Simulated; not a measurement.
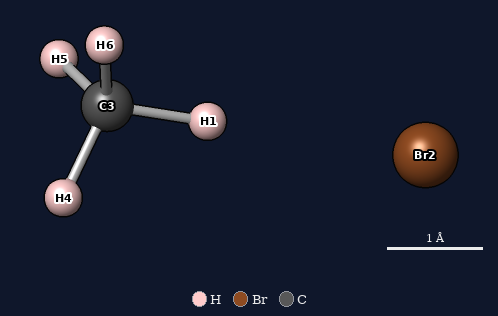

Fig. 1: The input geometry (ball-and-stick view, seen at a tilt; atoms are numbered from 1 in the order of the input).

**Molecular dynamics, with input and output: CH$_{4}$Br (part 1 of 5)**

CH$_{4}$Br, multiplicity 2, computed with UKS r2SCANh/def2-SVP.

It belongs to a series of runs on one base structure; here: dynamics from the highest image of the converged band. Figures and captions count atoms from 1; the log counts them from 0 in places.

## Input
```yaml
crystal:
  periodic: [false, false, false]
  atoms:
    - { symbol: H, position_ang: [-0.076267, -0.487373, -0.133743] }
    - { symbol: Br, position_ang: [-0.42301, -2.775905, -0.761101] }
    - { symbol: C, position_ang: [0.086401, 0.566803, 0.15542] }
    - { symbol: H, position_ang: [-0.860875, 0.977561, 0.521042] }
    - { symbol: H, position_ang: [0.4279, 1.120666, -0.725695] }
    - { symbol: H, position_ang: [0.84585, 0.598248, 0.944077] }
magnetization:
  spin_polarized: true
  initial_magnetization: 1
basis:
  gaussian: { orbitals: def2-SVP }
hamiltonian:
  xc: r2scanh
md:
  timestep: 0.5
  n_steps: 163
  ensemble: nve
  temperature: 100.0
  initial_velocities: maxwell_boltzmann
  seed: 3420
```

Run on 2 threads of Intel Xeon (Sapphire Rapids), 16 GiB of memory available, shared host.

Run as:
```bash
dft run input.yaml --threads 2 --pin off --max-ram 3072MiB --backend cpu --events-out ev --progress --plain --runs-dir out
```

## The program's output
```
Engine: dft, x86_64-unknown-linux-gnu
Functional definition: r2SCANh
  parameter a = 0.1
  parameter k0 = 0.174
  parameter k1 = 0.065
  parameter a1 = 4.9479
  exchange = (1 - a)*r2scan_x(k0 = k0, k1 = k1, a1 = a1) + a*exact_x
  correlation = r2scan_c
704 factors; integrals over basis functions are off by at most 3.2e-4 eV
mean field evaluation 1: about -71132.6849 eV, gradient 2.9e1 eV
mean field evaluation 2: about -71122.2808 eV, gradient 4.2e1 eV
mean field evaluation 4: about -71136.8380 eV, gradient 3.5e0 eV
mean field evaluation 8: about -71136.9123 eV, gradient 3.7e-2 eV
mean field evaluation 16: about -71136.9501 eV, gradient 1.2e0 eV
mean field evaluation 32: about -71137.0891 eV, gradient 3.1e-5 eV
mean field evaluation 64: about -71136.9471 eV, gradient 1.2e0 eV
mean field -71137.08913771 eV, -2614.2398073598 hartree, gradient 4.9e-6 eV, S^2 0.753123; 6 other end points of the search recorded, 0 dependent functions left out
the calculation of the forces begins
reference -71137.08914492 eV, -2614.2398076249 hartree; 23, 22 occupied and 43, 44 virtual orbitals, 704 factors
md step     0: t =     0.00 fs  T =   100.0 K  F+E_penalty+E_count = -71137.08913771 eV  E_kin = 0.051704 eV  conserved = -71137.03743371 eV  (192 SCF iters)
these checks for a lower state are left out or cut short: starts, cluster_reference, orbital_swaps, neighbouring_geometries, increment
704 factors; integrals over basis functions are off by at most 3.1e-4 eV
mean field -71137.08777425 eV, -2614.2397572537 hartree, gradient 2.7e-6 eV, S^2 0.753105; 0 other end points of the search recorded, 0 dependent functions left out
the calculation of the forces begins
reference -71137.08778146 eV, -2614.2397575186 hartree; 23, 22 occupied and 43, 44 virtual orbitals, 704 factors
md step     1: t =     0.50 fs  T =    97.4 K  F+E_penalty+E_count = -71137.08777425 eV  E_kin = 0.050356 eV  conserved = -71137.03741815 eV  (53 SCF iters)
[... from here on the SCF iterations and repeated set-up lines of each step are left out, up to the last step ...]
md step     2: t =     1.00 fs  T =    90.2 K  F+E_penalty+E_count = -71137.08399534 eV  E_kin = 0.046631 eV  conserved = -71137.03736454 eV  (53 SCF iters)
md step     3: t =     1.50 fs  T =    80.0 K  F+E_penalty+E_count = -71137.07866037 eV  E_kin = 0.041372 eV  conserved = -71137.03728838 eV  (52 SCF iters)
md step     4: t =     2.00 fs  T =    69.2 K  F+E_penalty+E_count = -71137.07297389 eV  E_kin = 0.035760 eV  conserved = -71137.03721386 eV  (93 SCF iters)
md step     5: t =     2.50 fs  T =    59.8 K  F+E_penalty+E_count = -71137.06810866 eV  E_kin = 0.030944 eV  conserved = -71137.03716485 eV  (86 SCF iters)
md step     6: t =     3.00 fs  T =    53.5 K  F+E_penalty+E_count = -71137.06483584 eV  E_kin = 0.027681 eV  conserved = -71137.03715532 eV  (84 SCF iters)
md step     7: t =     3.50 fs  T =    50.5 K  F+E_penalty+E_count = -71137.06330976 eV  E_kin = 0.026126 eV  conserved = -71137.03718350 eV  (85 SCF iters)
md step     8: t =     4.00 fs  T =    50.0 K  F+E_penalty+E_count = -71137.06309415 eV  E_kin = 0.025861 eV  conserved = -71137.03723341 eV  (91 SCF iters)
md step     9: t =     4.50 fs  T =    50.5 K  F+E_penalty+E_count = -71137.06340802 eV  E_kin = 0.026126 eV  conserved = -71137.03728241 eV  (86 SCF iters)
md step    10: t =     5.00 fs  T =    50.6 K  F+E_penalty+E_count = -71137.06347642 eV  E_kin = 0.026166 eV  conserved = -71137.03731080 eV  (85 SCF iters)
md step    11: t =     5.50 fs  T =    49.4 K  F+E_penalty+E_count = -71137.06283970 eV  E_kin = 0.025531 eV  conserved = -71137.03730876 eV  (53 SCF iters)
md step    12: t =     6.00 fs  T =    46.9 K  F+E_penalty+E_count = -71137.06151170 eV  E_kin = 0.024233 eV  conserved = -71137.03727845 eV  (93 SCF iters)
md step    13: t =     6.50 fs  T =    43.9 K  F+E_penalty+E_count = -71137.05995181 eV  E_kin = 0.022720 eV  conserved = -71137.03723158 eV  (89 SCF iters)
md step    14: t =     7.00 fs  T =    42.0 K  F+E_penalty+E_count = -71137.05888502 eV  E_kin = 0.021701 eV  conserved = -71137.03718452 eV  (89 SCF iters)
md step    15: t =     7.50 fs  T =    42.3 K  F+E_penalty+E_count = -71137.05904527 eV  E_kin = 0.021893 eV  conserved = -71137.03715277 eV  (90 SCF iters)
md step    16: t =     8.00 fs  T =    46.0 K  F+E_penalty+E_count = -71137.06092734 eV  E_kin = 0.023780 eV  conserved = -71137.03714751 eV  (85 SCF iters)
md step    17: t =     8.50 fs  T =    53.1 K  F+E_penalty+E_count = -71137.06461280 eV  E_kin = 0.027441 eV  conserved = -71137.03717196 eV  (85 SCF iters)
md step    18: t =     9.00 fs  T =    62.8 K  F+E_penalty+E_count = -71137.06971497 eV  E_kin = 0.032493 eV  conserved = -71137.03722157 eV  (88 SCF iters)
md step    19: t =     9.50 fs  T =    73.8 K  F+E_penalty+E_count = -71137.07545013 eV  E_kin = 0.038165 eV  conserved = -71137.03728502 eV  (88 SCF iters)
md step    20: t =    10.00 fs  T =    84.1 K  F+E_penalty+E_count = -71137.08081723 eV  E_kin = 0.043470 eV  conserved = -71137.03734685 eV  (90 SCF iters)
md step    21: t =    10.50 fs  T =    91.8 K  F+E_penalty+E_count = -71137.08484280 eV  E_kin = 0.047452 eV  conserved = -71137.03739127 eV  (89 SCF iters)
md step    22: t =    11.00 fs  T =    95.6 K  F+E_penalty+E_count = -71137.08682985 eV  E_kin = 0.049423 eV  conserved = -71137.03740645 eV  (90 SCF iters)
md step    23: t =    11.50 fs  T =    95.1 K  F+E_penalty+E_count = -71137.08654255 eV  E_kin = 0.049154 eV  conserved = -71137.03738831 eV  (88 SCF iters)
md step    24: t =    12.00 fs  T =    90.8 K  F+E_penalty+E_count = -71137.08426685 eV  E_kin = 0.046924 eV  conserved = -71137.03734263 eV  (91 SCF iters)
md step    25: t =    12.50 fs  T =    84.0 K  F+E_penalty+E_count = -71137.08071722 eV  E_kin = 0.043433 eV  conserved = -71137.03728395 eV  (90 SCF iters)
md step    26: t =    13.00 fs  T =    76.5 K  F+E_penalty+E_count = -71137.07680794 eV  E_kin = 0.039577 eV  conserved = -71137.03723112 eV  (89 SCF iters)
md step    27: t =    13.50 fs  T =    69.9 K  F+E_penalty+E_count = -71137.07336073 eV  E_kin = 0.036160 eV  conserved = -71137.03720038 eV  (89 SCF iters)
md step    28: t =    14.00 fs  T =    65.1 K  F+E_penalty+E_count = -71137.07085399 eV  E_kin = 0.033655 eV  conserved = -71137.03719911 eV  (89 SCF iters)
md step    29: t =    14.50 fs  T =    62.1 K  F+E_penalty+E_count = -71137.06931025 eV  E_kin = 0.032087 eV  conserved = -71137.03722284 eV  (89 SCF iters)
md step    30: t =    15.00 fs  T =    60.2 K  F+E_penalty+E_count = -71137.06836509 eV  E_kin = 0.031108 eV  conserved = -71137.03725754 eV  (88 SCF iters)
md step    31: t =    15.50 fs  T =    58.4 K  F+E_penalty+E_count = -71137.06748320 eV  E_kin = 0.030197 eV  conserved = -71137.03728586 eV  (87 SCF iters)
md step    32: t =    16.00 fs  T =    56.0 K  F+E_penalty+E_count = -71137.06622581 eV  E_kin = 0.028931 eV  conserved = -71137.03729447 eV  (89 SCF iters)
md step    33: t =    16.50 fs  T =    52.6 K  F+E_penalty+E_count = -71137.06445726 eV  E_kin = 0.027178 eV  conserved = -71137.03727908 eV  (83 SCF iters)
md step    34: t =    17.00 fs  T =    48.7 K  F+E_penalty+E_count = -71137.06241315 eV  E_kin = 0.025168 eV  conserved = -71137.03724528 eV  (50 SCF iters)
md step    35: t =    17.50 fs  T =    45.3 K  F+E_penalty+E_count = -71137.06061594 eV  E_kin = 0.023410 eV  conserved = -71137.03720546 eV  (85 SCF iters)
md step    36: t =    18.00 fs  T =    43.5 K  F+E_penalty+E_count = -71137.05968375 eV  E_kin = 0.022510 eV  conserved = -71137.03717372 eV  (86 SCF iters)
md step    37: t =    18.50 fs  T =    44.4 K  F+E_penalty+E_count = -71137.06011078 eV  E_kin = 0.022950 eV  conserved = -71137.03716095 eV  (89 SCF iters)
md step    38: t =    19.00 fs  T =    48.2 K  F+E_penalty+E_count = -71137.06209670 eV  E_kin = 0.024925 eV  conserved = -71137.03717166 eV  (50 SCF iters)
md step    39: t =    19.50 fs  T =    54.7 K  F+E_penalty+E_count = -71137.06547443 eV  E_kin = 0.028271 eV  conserved = -71137.03720336 eV  (50 SCF iters)
md step    40: t =    20.00 fs  T =    62.9 K  F+E_penalty+E_count = -71137.06974829 eV  E_kin = 0.032500 eV  conserved = -71137.03724795 eV  (85 SCF iters)
md step    41: t =    20.50 fs  T =    71.4 K  F+E_penalty+E_count = -71137.07422095 eV  E_kin = 0.036927 eV  conserved = -71137.03729444 eV  (85 SCF iters)
md step    42: t =    21.00 fs  T =    79.0 K  F+E_penalty+E_count = -71137.07816704 eV  E_kin = 0.040835 eV  conserved = -71137.03733202 eV  (86 SCF iters)
md step    43: t =    21.50 fs  T =    84.4 K  F+E_penalty+E_count = -71137.08100414 eV  E_kin = 0.043651 eV  conserved = -71137.03735277 eV  (87 SCF iters)
md step    44: t =    22.00 fs  T =    87.2 K  F+E_penalty+E_count = -71137.08241709 eV  E_kin = 0.045063 eV  conserved = -71137.03735363 eV  (52 SCF iters)
md step    45: t =    22.50 fs  T =    87.2 K  F+E_penalty+E_count = -71137.08240550 eV  E_kin = 0.045069 eV  conserved = -71137.03733686 eV  (53 SCF iters)
md step    46: t =    23.00 fs  T =    85.0 K  F+E_penalty+E_count = -71137.08124600 eV  E_kin = 0.043937 eV  conserved = -71137.03730922 eV  (143 SCF iters)
md step    47: t =    23.50 fs  T =    81.4 K  F+E_penalty+E_count = -71137.07938433 eV  E_kin = 0.042105 eV  conserved = -71137.03727968 eV  (53 SCF iters)
md step    48: t =    24.00 fs  T =    77.4 K  F+E_penalty+E_count = -71137.07729281 eV  E_kin = 0.040036 eV  conserved = -71137.03725669 eV  (89 SCF iters)
md step    49: t =    24.50 fs  T =    73.7 K  F+E_penalty+E_count = -71137.07533717 eV  E_kin = 0.038092 eV  conserved = -71137.03724557 eV  (51 SCF iters)
md step    50: t =    25.00 fs  T =    70.5 K  F+E_penalty+E_count = -71137.07369341 eV  E_kin = 0.036446 eV  conserved = -71137.03724699 eV  (88 SCF iters)
md step    51: t =    25.50 fs  T =    67.9 K  F+E_penalty+E_count = -71137.07233861 eV  E_kin = 0.035082 eV  conserved = -71137.03725695 eV  (51 SCF iters)
md step    52: t =    26.00 fs  T =    65.5 K  F+E_penalty+E_count = -71137.07111581 eV  E_kin = 0.033848 eV  conserved = -71137.03726791 eV  (53 SCF iters)
md step    53: t =    26.50 fs  T =    63.0 K  F+E_penalty+E_count = -71137.06984852 eV  E_kin = 0.032576 eV  conserved = -71137.03727271 eV  (88 SCF iters)
md step    54: t =    27.00 fs  T =    60.3 K  F+E_penalty+E_count = -71137.06845430 eV  E_kin = 0.031187 eV  conserved = -71137.03726715 eV  (86 SCF iters)
md step    55: t =    27.50 fs  T =    57.6 K  F+E_penalty+E_count = -71137.06700974 eV  E_kin = 0.029758 eV  conserved = -71137.03725213 eV  (88 SCF iters)
md step    56: t =    28.00 fs  T =    55.1 K  F+E_penalty+E_count = -71137.06573755 eV  E_kin = 0.028505 eV  conserved = -71137.03723301 eV  (83 SCF iters)
md step    57: t =    28.50 fs  T =    53.6 K  F+E_penalty+E_count = -71137.06492509 eV  E_kin = 0.027708 eV  conserved = -71137.03721692 eV  (58 SCF iters)
md step    58: t =    29.00 fs  T =    53.4 K  F+E_penalty+E_count = -71137.06481545 eV  E_kin = 0.027606 eV  conserved = -71137.03720945 eV  (55 SCF iters)
md step    59: t =    29.50 fs  T =    54.8 K  F+E_penalty+E_count = -71137.06552065 eV  E_kin = 0.028308 eV  conserved = -71137.03721256 eV  (53 SCF iters)
md step    60: t =    30.00 fs  T =    57.6 K  F+E_penalty+E_count = -71137.06699027 eV  E_kin = 0.029766 eV  conserved = -71137.03722424 eV  (56 SCF iters)
md step    61: t =    30.50 fs  T =    61.5 K  F+E_penalty+E_count = -71137.06903995 eV  E_kin = 0.031800 eV  conserved = -71137.03724025 eV  (46 SCF iters)
md step    62: t =    31.00 fs  T =    66.1 K  F+E_penalty+E_count = -71137.07141719 eV  E_kin = 0.034161 eV  conserved = -71137.03725592 eV  (48 SCF iters)
md step    63: t =    31.50 fs  T =    70.8 K  F+E_penalty+E_count = -71137.07387283 eV  E_kin = 0.036605 eV  conserved = -71137.03726823 eV  (91 SCF iters)
md step    64: t =    32.00 fs  T =    75.3 K  F+E_penalty+E_count = -71137.07620782 eV  E_kin = 0.038931 eV  conserved = -71137.03727679 eV  (56 SCF iters)
md step    65: t =    32.50 fs  T =    79.3 K  F+E_penalty+E_count = -71137.07828131 eV  E_kin = 0.040998 eV  conserved = -71137.03728320 eV  (58 SCF iters)
md step    66: t =    33.00 fs  T =    82.6 K  F+E_penalty+E_count = -71137.07998546 eV  E_kin = 0.042695 eV  conserved = -71137.03729001 eV  (54 SCF iters)
md step    67: t =    33.50 fs  T =    84.9 K  F+E_penalty+E_count = -71137.08120837 eV  E_kin = 0.043910 eV  conserved = -71137.03729848 eV  (58 SCF iters)
md step    68: t =    34.00 fs  T =    86.1 K  F+E_penalty+E_count = -71137.08181587 eV  E_kin = 0.044509 eV  conserved = -71137.03730719 eV  (93 SCF iters)
md step    69: t =    34.50 fs  T =    85.8 K  F+E_penalty+E_count = -71137.08167325 eV  E_kin = 0.044361 eV  conserved = -71137.03731226 eV  (94 SCF iters)
md step    70: t =    35.00 fs  T =    83.9 K  F+E_penalty+E_count = -71137.08070399 eV  E_kin = 0.043395 eV  conserved = -71137.03730926 eV  (94 SCF iters)
md step    71: t =    35.50 fs  T =    80.6 K  F+E_penalty+E_count = -71137.07895648 eV  E_kin = 0.041661 eV  conserved = -71137.03729595 eV  (94 SCF iters)
md step    72: t =    36.00 fs  T =    76.1 K  F+E_penalty+E_count = -71137.07663804 eV  E_kin = 0.039364 eV  conserved = -71137.03727402 eV  (94 SCF iters)
md step    73: t =    36.50 fs  T =    71.3 K  F+E_penalty+E_count = -71137.07409071 eV  E_kin = 0.036842 eV  conserved = -71137.03724851 eV  (89 SCF iters)
md step    74: t =    37.00 fs  T =    66.7 K  F+E_penalty+E_count = -71137.07171455 eV  E_kin = 0.034489 eV  conserved = -71137.03722577 eV  (89 SCF iters)
md step    75: t =    37.50 fs  T =    63.2 K  F+E_penalty+E_count = -71137.06987014 eV  E_kin = 0.032659 eV  conserved = -71137.03721094 eV  (90 SCF iters)
md step    76: t =    38.00 fs  T =    61.1 K  F+E_penalty+E_count = -71137.06879748 eV  E_kin = 0.031591 eV  conserved = -71137.03720656 eV  (88 SCF iters)
md step    77: t =    38.50 fs  T =    60.7 K  F+E_penalty+E_count = -71137.06857331 eV  E_kin = 0.031361 eV  conserved = -71137.03721247 eV  (47 SCF iters)
md step    78: t =    39.00 fs  T =    61.7 K  F+E_penalty+E_count = -71137.06911111 eV  E_kin = 0.031885 eV  conserved = -71137.03722629 eV  (52 SCF iters)
md step    79: t =    39.50 fs  T =    63.7 K  F+E_penalty+E_count = -71137.07019769 eV  E_kin = 0.032954 eV  conserved = -71137.03724400 eV  (55 SCF iters)
md step    80: t =    40.00 fs  T =    66.3 K  F+E_penalty+E_count = -71137.07155733 eV  E_kin = 0.034297 eV  conserved = -71137.03726061 eV  (56 SCF iters)
md step    81: t =    40.50 fs  T =    69.0 K  F+E_penalty+E_count = -71137.07293132 eV  E_kin = 0.035660 eV  conserved = -71137.03727134 eV  (80 SCF iters)
md step    82: t =    41.00 fs  T =    71.3 K  F+E_penalty+E_count = -71137.07415408 eV  E_kin = 0.036881 eV  conserved = -71137.03727306 eV  (94 SCF iters)
md step    83: t =    41.50 fs  T =    73.4 K  F+E_penalty+E_count = -71137.07520225 eV  E_kin = 0.037937 eV  conserved = -71137.03726566 eV  (90 SCF iters)
md step    84: t =    42.00 fs  T =    75.3 K  F+E_penalty+E_count = -71137.07619552 eV  E_kin = 0.038943 eV  conserved = -71137.03725266 eV  (85 SCF iters)
md step    85: t =    42.50 fs  T =    77.6 K  F+E_penalty+E_count = -71137.07734035 eV  E_kin = 0.040100 eV  conserved = -71137.03724047 eV  (91 SCF iters)
md step    86: t =    43.00 fs  T =    80.4 K  F+E_penalty+E_count = -71137.07882797 eV  E_kin = 0.041591 eV  conserved = -71137.03723663 eV  (133 SCF iters)
md step    87: t =    43.50 fs  T =    84.1 K  F+E_penalty+E_count = -71137.08071718 eV  E_kin = 0.043470 eV  conserved = -71137.03724680 eV  (84 SCF iters)
md step    88: t =    44.00 fs  T =    88.1 K  F+E_penalty+E_count = -71137.08284753 eV  E_kin = 0.045576 eV  conserved = -71137.03727193 eV  (85 SCF iters)
md step    89: t =    44.50 fs  T =    91.9 K  F+E_penalty+E_count = -71137.08482660 eV  E_kin = 0.047520 eV  conserved = -71137.03730671 eV  (91 SCF iters)
md step    90: t =    45.00 fs  T =    94.3 K  F+E_penalty+E_count = -71137.08611478 eV  E_kin = 0.048774 eV  conserved = -71137.03734033 eV  (87 SCF iters)
md step    91: t =    45.50 fs  T =    94.4 K  F+E_penalty+E_count = -71137.08619409 eV  E_kin = 0.048834 eV  conserved = -71137.03735992 eV  (92 SCF iters)
md step    92: t =    46.00 fs  T =    91.7 K  F+E_penalty+E_count = -71137.08476683 eV  E_kin = 0.047411 eV  conserved = -71137.03735566 eV  (82 SCF iters)
md step    93: t =    46.50 fs  T =    86.2 K  F+E_penalty+E_count = -71137.08190625 eV  E_kin = 0.044581 eV  conserved = -71137.03732525 eV  (86 SCF iters)
md step    94: t =    47.00 fs  T =    78.9 K  F+E_penalty+E_count = -71137.07809007 eV  E_kin = 0.040814 eV  conserved = -71137.03727579 eV  (89 SCF iters)
md step    95: t =    47.50 fs  T =    71.3 K  F+E_penalty+E_count = -71137.07409037 eV  E_kin = 0.036869 eV  conserved = -71137.03722148 eV  (94 SCF iters)
md step    96: t =    48.00 fs  T =    64.9 K  F+E_penalty+E_count = -71137.07075294 eV  E_kin = 0.033574 eV  conserved = -71137.03717855 eV  (89 SCF iters)
md step    97: t =    48.50 fs  T =    61.1 K  F+E_penalty+E_count = -71137.06874584 eV  E_kin = 0.031587 eV  conserved = -71137.03715927 eV  (91 SCF iters)
md step    98: t =    49.00 fs  T =    60.3 K  F+E_penalty+E_count = -71137.06836923 eV  E_kin = 0.031202 eV  conserved = -71137.03716762 eV  (79 SCF iters)
md step    99: t =    49.50 fs  T =    62.5 K  F+E_penalty+E_count = -71137.06949180 eV  E_kin = 0.032293 eV  conserved = -71137.03719856 eV  (95 SCF iters)
md step   100: t =    50.00 fs  T =    66.5 K  F+E_penalty+E_count = -71137.07162806 eV  E_kin = 0.034388 eV  conserved = -71137.03724031 eV  (84 SCF iters)
md step   101: t =    50.50 fs  T =    71.3 K  F+E_penalty+E_count = -71137.07412116 eV  E_kin = 0.036842 eV  conserved = -71137.03727872 eV  (80 SCF iters)
md step   102: t =    51.00 fs  T =    75.6 K  F+E_penalty+E_count = -71137.07636480 eV  E_kin = 0.039063 eV  conserved = -71137.03730185 eV  (70 SCF iters)
md step   103: t =    51.50 fs  T =    78.7 K  F+E_penalty+E_count = -71137.07799127 eV  E_kin = 0.040688 eV  conserved = -71137.03730353 eV  (82 SCF iters)
md step   104: t =    52.00 fs  T =    80.6 K  F+E_penalty+E_count = -71137.07896924 eV  E_kin = 0.041684 eV  conserved = -71137.03728499 eV  (42 SCF iters)
```

The r2SCANh/def2-SVP dynamics run behind this (6 atoms in its input) took 7.3 min on 2 threads of Intel Xeon Platinum 8488C (Sapphire Rapids). The machine was shared, and the program was a development build.
